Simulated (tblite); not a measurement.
# Run report: C4H13FN2Si2, frequency calculation

- system: C4H13FN2Si2
- method: GFN2-xTB harmonic vibrations, gas phase (tblite 0.8.0)

It belongs to a series of runs on one base structure; here: constitutional isomer.

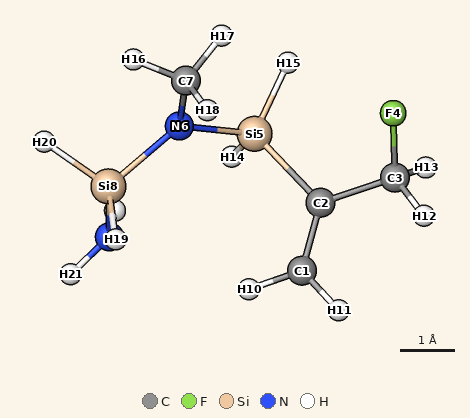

The structure as given in the input (ball-and-stick view, seen at a tilt; atoms are numbered from 1 in the order of the input).

Input:
```
{"job": {"kind": "ir", "xc": "GFN2-xTB", "basis": "xTB"}, "charge": 0, "multiplicity": 1}
C     -1.056563     1.414374     1.356332
C     -1.560653     0.675939     0.378379
C     -2.987190     0.219015     0.430422
F     -3.095365    -1.110909     0.080451
Si    -0.515964     0.149357    -1.120227
N      0.871394    -0.773305    -0.640840
C      0.662957    -2.185432    -0.381546
Si     2.323361    -0.136008     0.064816
N      2.401216     1.543061    -0.307678
H     -0.036929     1.759003     1.318069
H     -1.633887     1.707202     2.222566
H     -3.423694     0.314729     1.431068
H     -3.596823     0.772484    -0.294822
H     -0.060137     1.354306    -1.818049
H     -1.299184    -0.704228    -2.015114
H      1.587796    -2.736293    -0.551830
H     -0.105953    -2.583008    -1.041221
H      0.349553    -2.363447     0.650680
H      2.330031    -0.185615     1.532988
H      3.409313    -0.972050    -0.478597
H      3.203727     2.039919     0.041543
H      2.222584     1.820291    -1.259023
```

The first line tells a small driver script what to run in tblite; the rest is the geometry in Å.

Machine: 1 CPU thread, shared host.

Launched with:
```bash
OMP_NUM_THREADS=1 python <driver script> task.json out
```

Output:
```
mode    cm-1     km/mol
  1      -9.1      0.59
  2      19.2      0.45
  3      55.7      0.92
  4      65.5      4.96
  5      83.1      0.33
  6     116.9      0.32
  7     133.7      0.56
  8     193.4     19.03
  9     213.9      9.90
 10     227.4      2.27
 11     275.5      6.70
 12     312.5      0.35
 13     340.5     13.02
 14     346.3      3.48
 15     454.1     40.65
 16     533.5     47.31
 17     548.7     35.66
 18     568.9     29.94
 19     584.9    206.64
 20     596.8     18.88
 21     611.0      0.57
 22     626.7      9.13
 23     693.9     13.40
 24     736.1    303.62
 25     752.8    268.74
 26     781.6    153.26
 27     806.4    182.02
 28     850.2    210.68
 29     906.5    170.05
 30     924.0     29.84
 31     949.7     60.06
 32     954.9    314.96
 33     971.6     17.55
 34    1029.7     61.81
 35    1100.4     12.54
 36    1151.0    129.26
 37    1183.0    117.50
 38    1190.8     18.16
 39    1219.3      4.62
 40    1306.6     13.53
 41    1413.6      3.35
 42    1431.6      0.22
 43    1436.5      0.89
 44    1496.4      4.51
 45    1509.3      2.73
 46    1523.2     60.10
 47    1684.2      8.19
 48    2143.2    440.07
 49    2203.1    217.98
 50    2235.2    408.89
 51    2260.8    235.34
 52    2911.1     32.50
 53    2928.6     35.09
 54    2928.7     68.50
 55    2985.8     50.46
 56    3006.7     33.70
 57    3052.0     56.63
 58    3117.4     21.01
 59    3482.3      1.40
 60    3518.3      1.74
```

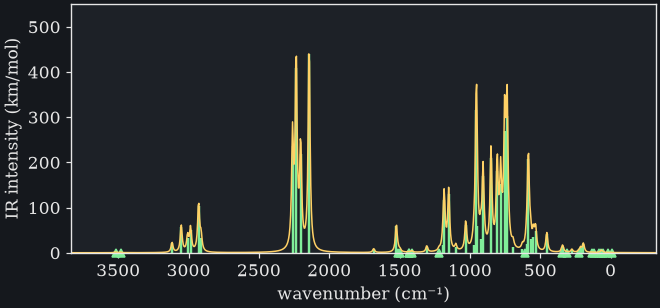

Harmonic infrared spectrum, unscaled: sticks (degenerate modes added up, dark ones marked on the axis) with a Lorentzian envelope of 16 cm⁻¹ full width, scaled to the tallest stick; imaginary modes are drawn at negative wavenumbers. 60 modes from 9i to 3518 cm⁻¹, 1 imaginary beyond 8i (9i cm⁻¹): not a clean minimum; so soft a mode can be a shallow saddle, an incomplete relaxation or noise of the force constants. The strongest line is at 2143 cm⁻¹ (440 km/mol).

Summary:

```tsv
quantity	value
outcome	converged
total energy	−796.0431 eV
zero-point energy	102.4780 kcal/mol
wall time	2 s
peak memory	0.18 GiB
```

Hardware: one thread of Arm Neoverse N1. The machine was shared with other jobs.
